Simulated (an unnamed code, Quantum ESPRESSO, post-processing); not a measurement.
# Gate doping of W2COS MXene, 1 layer, part 4 of 9

How rigid are the bands of W2COS MXene, 1 layer under field-effect doping?

Quantum ESPRESSO 7.5; plane-wave DFT, PBE, GBRV ultrasoft pseudopotentials; geometry by the unnamed code with PAW datasets.

So far. Step 3 (Ground state: neutral sheet, no gate): The run needed 22 iterations to bring the estimated error under 1e-07 Ry. Step 6 (Band structure: neutral sheet, no gate): By band count these two levels touch or overlap: there is no gap, and they are no band edges.

## 7. SCF with pw.x: charge -0.0338 e against a gate

gate = .true. adds a charged plate at zgate that balances tot_charge; a barrier (block_1 to block_2, block_height) keeps the electrons off it, and dipfield leaves the far side free of field. Negative tot_charge adds electrons. The total energies that the log prints beside a gate are not used here.

g1.in reads:

```
&control
  prefix = 'g1'
  outdir = './out'
  pseudo_dir = './pseudo'
  calculation = 'scf'
  tprnfor = .true.
  tefield = .true.
  dipfield = .true.
  gate = .true.
/
&system
  ibrav = 0
  nat = 5
  ntyp = 4
  ecutwfc = 40
  ecutrho = 200
  occupations = 'smearing'
  smearing = 'fd'
  degauss = 0.004
  edir = 3
  emaxpos = 0.20032
  eopreg = 0.01
  eamp = 0.0
  zgate = 0.21232
  block = .true.
  block_1 = 0.139106
  block_2 = 0.285534
  block_height = 2.0
  tot_charge = -0.0338
  nbnd = 28
/
&electrons
  conv_thr = 1e-07
  mixing_beta = 0.4
  electron_maxstep = 120
  mixing_mode = 'local-TF'
  startingpot = 'file'
/
ATOMIC_SPECIES
  S   32.0600  s_pbe_v1.4.uspp.F.UPF
  W   183.8400  w_pbe_v1.2.uspp.F.UPF
  C   12.0110  c_pbe_v1.2.uspp.F.UPF
  O   15.9990  o_pbe_v1.2.uspp.F.UPF
CELL_PARAMETERS angstrom
  3.18072057609168 -0.00000000000000 0.00000000000000
  -1.59036028804584 2.75458482123527 0.00000000000000
  0.00000000000000 0.00000000000000 27.31723824040000
ATOMIC_POSITIONS crystal
  S   0.333333333333 0.666666666667 0.410308634172
  W   0.666666666667 0.333333333333 0.470740074614
  C   0.000000000000 0.000000000000 0.511661961076
  W   0.333333333333 0.666666666667 0.550775522765
  O   0.666666666667 0.333333333333 0.591263659373
K_POINTS automatic
  12 12 1 0 0 0
```

Command:

```bash
cp -r out/g0.save out/g1.save
OMP_NUM_THREADS=1 mpirun -n 4 pw.x -nk 4 -in g1.in > g1.out
```

What it wrote:

```text
[banner, memory and clock lines left out]
Program PWSCF v.7.5 starts
[citation notice left out]

[...]
Message from routine setup:
[...]
bravais-lattice index     =            0
     lattice parameter (alat)  =       6.0107  a.u.
     unit-cell volume          =    1615.1582 (a.u.)^3
     number of atoms/cell      =            5
     number of atomic types    =            4
     number of electrons       =        44.03
     number of Kohn-Sham states=           28
     kinetic-energy cutoff     =      40.0000  Ry
     charge density cutoff     =     200.0000  Ry
     scf convergence threshold =      1.0E-07
     mixing beta               =       0.4000
     number of iterations used =            8  local-TF  mixing
     Exchange-correlation= SLA  PW   PBE  PBE
                           (   1   4   3   4   0   0   0)

[...]
PseudoPot. # 1 for S  read from file:
     ./pseudo/s_pbe_v1.4.uspp.F.UPF
     Pseudo is Ultrasoft + core correction, Zval =  6.0
     Generated by new atomic code, or converted to UPF format
     Using radial grid of  907 points,  6 beta functions with:
                l(1) =   0
                l(2) =   0
                l(3) =   1
                l(4) =   1
                l(5) =   2
                l(6) =   2
     Q(r) pseudized with  8 coefficients,  rinner =    1.300   1.300   1.300
                                                       1.300   1.300

     PseudoPot. # 2 for W  read from file:
     ./pseudo/w_pbe_v1.2.uspp.F.UPF
     Pseudo is Ultrasoft + core correction, Zval = 14.0
     Generated by new atomic code, or converted to UPF format
     Using radial grid of  923 points,  8 beta functions with:
                l(1) =   0
                l(2) =   0
                l(3) =   0
                l(4) =   1
                l(5) =   1
                l(6) =   2
                l(7) =   2
                l(8) =   3
     Q(r) pseudized with  6 coefficients,  rinner =    1.350   1.350   1.350
                                                       1.350   1.350   1.350
                                                       1.350

     PseudoPot. # 3 for C  read from file:
     ./pseudo/c_pbe_v1.2.uspp.F.UPF
     Pseudo is Ultrasoft + core correction, Zval =  4.0
     Generated by new atomic code, or converted to UPF format
     Using radial grid of  721 points,  4 beta functions with:
                l(1) =   0
                l(2) =   0
                l(3) =   1
                l(4) =   1
     Q(r) pseudized with  8 coefficients,  rinner =    1.100   1.100   1.100

     PseudoPot. # 4 for O  read from file:
     ./pseudo/o_pbe_v1.2.uspp.F.UPF
     Pseudo is Ultrasoft + core correction, Zval =  6.0
     Generated by new atomic code, or converted to UPF format
     Using radial grid of  737 points,  5 beta functions with:
                l(1) =   0
                l(2) =   0
                l(3) =   1
                l(4) =   1
                l(5) =   2
     Q(r) pseudized with  8 coefficients,  rinner =    0.900   0.900   0.900
                                                       0.900   0.900

     atomic species   valence    mass     pseudopotential
     S                 6.00    32.06000     S ( 1.00)
     W                14.00   183.84000     W ( 1.00)
     C                 4.00    12.01100     C ( 1.00)
     O                 6.00    15.99900     O ( 1.00)

      6 Sym. Ops. (no inversion) found

                                    s                        frac. trans.

      isym =  1     identity

 cryst.   s( 1) = (     1          0          0      )
                  (     0          1          0      )
                  (     0          0          1      )

 cart.    s( 1) = (  1.0000000  0.0000000  0.0000000 )
                  (  0.0000000  1.0000000  0.0000000 )
                  (  0.0000000  0.0000000  1.0000000 )

      isym =  2     120 deg rotation - cryst. axis [0,0,1]

 cryst.   s( 2) = (     0          1          0      )
                  (    -1         -1          0      )
                  (     0          0          1      )

 cart.    s( 2) = ( -0.5000000 -0.8660254  0.0000000 )
                  (  0.8660254 -0.5000000  0.0000000 )
                  (  0.0000000  0.0000000  1.0000000 )

      isym =  3     120 deg rotation - cryst. axis [0,0,-1]

 cryst.   s( 3) = (    -1         -1          0      )
                  (     1          0          0      )
                  (     0          0          1      )

 cart.    s( 3) = ( -0.5000000  0.8660254  0.0000000 )
                  ( -0.8660254 -0.5000000  0.0000000 )
                  (  0.0000000  0.0000000  1.0000000 )

      isym =  4     inv. 180 deg rotation - cart. axis [1,0,0]

 cryst.   s( 4) = (    -1          0          0      )
                  (     1          1          0      )
                  (     0          0          1      )

 cart.    s( 4) = ( -1.0000000  0.0000000  0.0000000 )
                  (  0.0000000  1.0000000  0.0000000 )
                  (  0.0000000  0.0000000  1.0000000 )

      isym =  5     inv. 180 deg rotation - cryst. axis [0,1,0]

 cryst.   s( 5) = (     1          1          0      )
                  (     0         -1          0      )
                  (     0          0          1      )

 cart.    s( 5) = (  0.5000000  0.8660254  0.0000000 )
                  (  0.8660254 -0.5000000  0.0000000 )
                  (  0.0000000  0.0000000  1.0000000 )

      isym =  6     inv. 180 deg rotation - cryst. axis [1,1,0]

 cryst.   s( 6) = (     0         -1          0      )
                  (    -1          0          0      )
                  (     0          0          1      )

 cart.    s( 6) = (  0.5000000 -0.8660254  0.0000000 )
                  ( -0.8660254 -0.5000000  0.0000000 )
                  (  0.0000000  0.0000000  1.0000000 )

[...]
number of k points=    19  Fermi-Dirac smearing, width (Ry)=  0.0040
[...]
Dense  grid:    77303 G-vectors     FFT dimensions: (  27,  27, 240)

     Smooth grid:    55083 G-vectors     FFT dimensions: (  25,  25, 216)

[...]
total energy              =    -391.36140727 Ry
     estimated scf accuracy    <       0.00000197 Ry

     iteration # 15     ecut=    40.00 Ry     beta= 0.40
[...]
[...]
------------------
[...]
negative rho (up, down):  1.363E-01 0.000E+00

[...]
Dipole               -0.3582 Ry au,         -0.9106 Debye
[...]
total energy              =    -391.36140704 Ry
     estimated scf accuracy    <       0.00000137 Ry

     iteration # 16     ecut=    40.00 Ry     beta= 0.40
[...]
[...]
------------------
[...]
negative rho (up, down):  1.363E-01 0.000E+00

[...]
Dipole               -0.3581 Ry au,         -0.9102 Debye
[...]
total energy              =    -391.36140713 Ry
     estimated scf accuracy    <       0.00000016 Ry

     iteration # 17     ecut=    40.00 Ry     beta= 0.40
[...]
[...]
------------------
[...]
negative rho (up, down):  1.362E-01 0.000E+00

[...]
Dipole               -0.3589 Ry au,         -0.9124 Debye
[...]
End of self-consistent calculation

          k = 0.0000 0.0000 0.0000 (  6799 PWs)   bands (ev):

   -75.3312 -74.8447 -39.7299 -39.3790 -39.3790 -39.0114 -38.9474 -38.9474
   -19.0255 -14.8451 -12.7936  -8.0913  -6.7118  -6.7118  -4.3042  -4.0339
    -4.0339  -2.5377  -2.1574  -2.1574  -0.8581  -0.8581  -0.6009   1.0873
     1.0873   1.5410   2.5708   2.5708

     occupation numbers
     1.0000   1.0000   1.0000   1.0000   1.0000   1.0000   1.0000   1.0000
     1.0000   1.0000   1.0000   1.0000   1.0000   1.0000   1.0000   1.0000
     1.0000   1.0000   1.0000   1.0000   1.0000   1.0000   1.0000   0.0000
     0.0000   0.0000   0.0000   0.0000

          k = 0.0000 0.0962 0.0000 (  6821 PWs)   bands (ev):

   -75.3300 -74.8436 -39.7232 -39.4096 -39.3859 -39.0111 -38.9656 -38.9520
   -18.9812 -14.7323 -12.8032  -7.9603  -6.7494  -6.6257  -4.4815  -4.1095
    -4.0555  -2.6458  -2.3289  -2.3023  -1.3287  -0.6677  -0.1849   1.1506
     1.2176   1.8335   2.3731   2.5883

     occupation numbers
     1.0000   1.0000   1.0000   1.0000   1.0000   1.0000   1.0000   1.0000
     1.0000   1.0000   1.0000   1.0000   1.0000   1.0000   1.0000   1.0000
     1.0000   1.0000   1.0000   1.0000   1.0000   1.0000   1.0000   0.0000
     0.0000   0.0000   0.0000   0.0000

[...]
the Fermi energy is     0.4623 ev

!    total energy              =    -391.36140711 Ry
     estimated scf accuracy    <       0.00000006 Ry
     smearing contrib. (-TS)   =      -0.00108145 Ry
     internal energy E=F+TS    =    -391.36032566 Ry

     The total energy is F=E-TS. E is the sum of the following terms:
     one-electron contribution =   -4263.01140934 Ry
     hartree contribution      =    2130.64183946 Ry
     xc contribution           =    -101.90208711 Ry
     ewald contribution        =    1849.22837751 Ry
     electric field correction =       0.00100243 Ry
     gate field correction     =      -6.31804861 Ry

     convergence has been achieved in  17 iterations

     negative rho (up, down):  1.362E-01 0.000E+00

     Forces acting on atoms (cartesian axes, Ry/au):

     atom    1 type  1   force =     0.00000000    0.00000000   -0.00229109
     atom    2 type  2   force =     0.00000000    0.00000000    0.00168957
     atom    3 type  3   force =     0.00000000    0.00000000   -0.00134900
     atom    4 type  2   force =     0.00000000    0.00000000   -0.00022384
     atom    5 type  4   force =     0.00000000    0.00000000    0.00217436
     The non-local contrib.  to forces
     atom    1 type  1   force =     0.00000000   -0.00000000    0.26300141
     atom    2 type  2   force =     0.00000000    0.00000000    0.04772500
     atom    3 type  3   force =     0.00000000    0.00000000   -0.08876616
     atom    4 type  2   force =     0.00000000    0.00000000    0.00496426
     atom    5 type  4   force =     0.00000000    0.00000000   -1.09370486
     The ionic contribution  to forces
     atom    1 type  1   force =     0.00000000   -0.00000000  -68.70334845
     atom    2 type  2   force =    -0.00000000    0.00000000  -79.25209718
     atom    3 type  3   force =    -0.00000000    0.00000000    0.05082979
     atom    4 type  2   force =     0.00000000   -0.00000000   80.40192564
     atom    5 type  4   force =    -0.00000000    0.00000000   67.50269019
     The local contribution  to forces
     atom    1 type  1   force =     0.00000000   -0.00000000   68.36932702
     atom    2 type  2   force =    -0.00000000    0.00000000   79.03279049
     atom    3 type  3   force =     0.00000000   -0.00000000   -0.00862390
     atom    4 type  2   force =     0.00000000   -0.00000000  -80.55670906
     atom    5 type  4   force =    -0.00000000    0.00000000  -66.46590793
     The core correction contribution to forces
     atom    1 type  1   force =    -0.00000000    0.00000000   -0.01353025
     atom    2 type  2   force =     0.00000000   -0.00000000    0.00311114
     atom    3 type  3   force =     0.00000000   -0.00000000    0.00104978
     atom    4 type  2   force =    -0.00000000    0.00000000    0.01063192
     atom    5 type  4   force =    -0.00000000    0.00000000    0.00620750
     The Hubbard contrib.    to forces
     atom    1 type  1   force =     0.00000000    0.00000000    0.00000000
     atom    2 type  2   force =     0.00000000    0.00000000    0.00000000
     atom    3 type  3   force =     0.00000000    0.00000000    0.00000000
     atom    4 type  2   force =     0.00000000    0.00000000    0.00000000
     atom    5 type  4   force =     0.00000000    0.00000000    0.00000000
     The SCF correction term to forces
     atom    1 type  1   force =     0.00000000   -0.00000000   -0.00046751
     atom    2 type  2   force =    -0.00000001    0.00000000    0.00012261
     atom    3 type  3   force =    -0.00000000    0.00000000    0.00001224
     atom    4 type  2   force =    -0.00000001   -0.00000000   -0.00065210
     atom    5 type  4   force =     0.00000000   -0.00000000   -0.00035917

     Gate contribution to forces:
     atom    1 type  1   force =    -0.00000000   -0.00000000    0.04919848
     atom    2 type  2   force =    -0.00000000   -0.00000000    0.09182608
     atom    3 type  3   force =    -0.00000000   -0.00000000    0.02179183
     atom    4 type  2   force =    -0.00000000   -0.00000000    0.06140409
     atom    5 type  4   force =    -0.00000000   -0.00000000    0.01972041

     Total force =     0.003834     Total SCF correction =     0.000888
     SCF correction compared to forces is large: reduce conv_thr to get better values

[...]
```

Read from the output:

```
Fermi energy : 0.4623 eV
```

The run needed 17 iterations to bring the estimated error under 1e-07 Ry.

## 8. Valence density

g1.rho.in reads:

```
&inputpp
  prefix = 'g1'
  outdir = './out'
  filplot = 'g1.rho.dat'
  plot_num = 0
/
```

Command:

```bash
OMP_NUM_THREADS=1 mpirun -n 4 pp.x -in g1.rho.in > g1.rho.out
```

Read from the output:

| Property | Result |
| --- | --- |
| electrons by integration | 44.03 e |

The density integrates to 44.034 electrons, as the 44.03 of the input ask.

## 9. Potential by pp.x

The potential should show the barrier, the kink at the plate, the step of the dipole correction and a flat far side.

g1.pot.in reads:

```
&inputpp
  prefix = 'g1'
  outdir = './out'
  filplot = 'g1.pot.dat'
  plot_num = 11
/
```

Command:

```bash
OMP_NUM_THREADS=1 mpirun -n 4 pp.x -in g1.pot.in > g1.pot.out
```

What it wrote:

```text
[banner, memory and clock lines left out]
Program POST-PROC v.7.5 starts
[citation notice left out]

[...]
./out/g1.save/

[...]
negative rho (up, down):  1.362E-01 0.000E+00

     Adding external electric field

     Computed dipole along edir(3) :
        Dipole               -0.3589 Ry au,         -0.9124 Debye
        Dipole field         -0.0028 Ry au,

        Potential amp.        0.2854 Ry
        Total length         51.1059 bohr

     Calling punch_plot, plot_num =  11

     Adding external electric field

     Computed dipole along edir(3) :
        Dipole               -0.3589 Ry au,         -0.9124 Debye
        Dipole field         -0.0028 Ry au,

        Potential amp.        0.2854 Ry
        Total length         51.1059 bohr

     Writing data to file  g1.pot.dat
     Message from routine chdens:
     namelist plot not found or invalid, exiting
```

Electrostatic potential energy of an electron, with the sawtooth; zero at the Fermi level. The potential energy, planar mean by z:

| z (Å) | potential energy, planar mean (eV) |
| --- | --- |
| 0 | 5.74 |
| 2 | 5.74 |
| 4 | 25.3 |
| 6 | 29.2 |
| 8 | 3.35 |
| 10 | 3.52 |
| 12 | -6.40 |
| 14 | -12.8 |
| 16 | -9.86 |
| 18 | 5.71 |
| 20 | 5.74 |
| 22 | 5.74 |
| 24 | 5.74 |
| 26 | 5.74 |

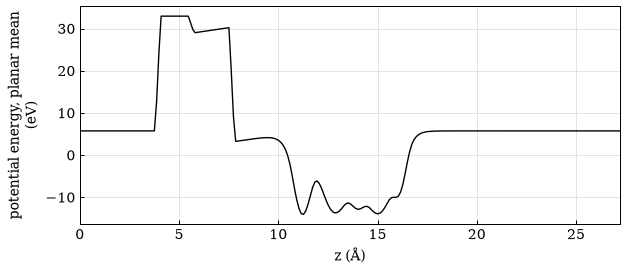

Potential energy, planar mean, plotted against z.

## 10. Induced charge

The planar mean oscillates, so the rows of the table below give means over windows of 1.14 Å about each position, cut where the curve ends. Its maxima inside the range that stand out by 2 % of the span (Å: e/Å³): 10.2: 0.00263, 12.9: 8.2e-4, 13.9: 1.6e-4, 15.0: 1.9e-4. Its minima: 12.2: -6.4e-4, 13.3: -9.5e-5, 14.6: -1.5e-4, 16.2: -9.8e-5.

The planar mean by z; means over each step:

| z (Å) | planar mean (e/Å³) |
| --- | --- |
| 5.13 | -4.7e-8 |
| 6.27 | -1.1e-6 |
| 7.41 | -8.4e-6 |
| 8.55 | 2.0e-4 |
| 9.69 | 0.00163 |
| 10.83 | 0.00143 |
| 11.97 | -1.4e-4 |
| 13.11 | 2.6e-4 |
| 14.25 | -3.1e-6 |
| 15.39 | 5.1e-5 |
| 16.53 | -2.8e-5 |
| 17.67 | 2.1e-6 |
| 18.81 | 8.6e-8 |

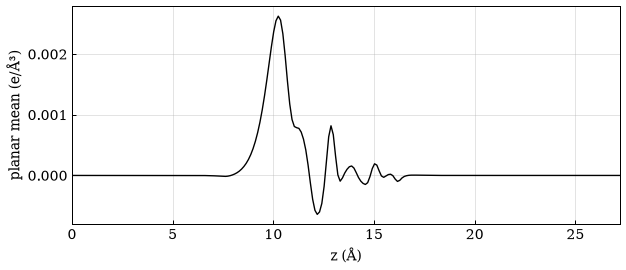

Planar mean, plotted against z.

Running integral, electrons below z against z:

```csv
z (Å),"running integral, electrons below z (e/Å²)"
6,-1.5e-7
8,-9.8e-6
10,0.00155
12,0.00378
14,0.00388
16,0.00388
18,0.00386
20,0.00386
22,0.00386
24,0.00386
26,0.00386
```

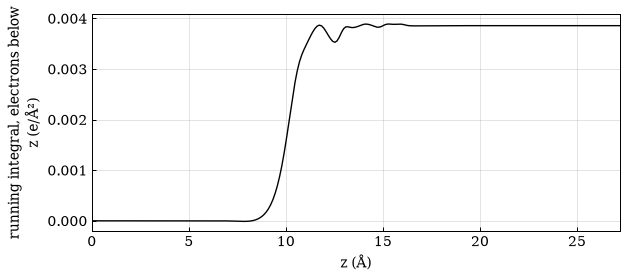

Running integral, electrons below z, plotted against z.

(Part 4 of 9 ends here.)

[Logs are printed without paths, hosts, clocks, repeated set-up lines and the standing remarks that a program may print on its own settings, such as how far it seeks lower states.]

[Hosts, paths, dates, database ids (printed as entryN), source tags and the programs' standing remarks are cut or masked in the printed files.]

[Maps of the electrostatic potential energy from the unnamed code leave out the sawtooth potential of an applied field or a dipole correction, so their vacuum need not be flat; planar profiles and work functions include it.]
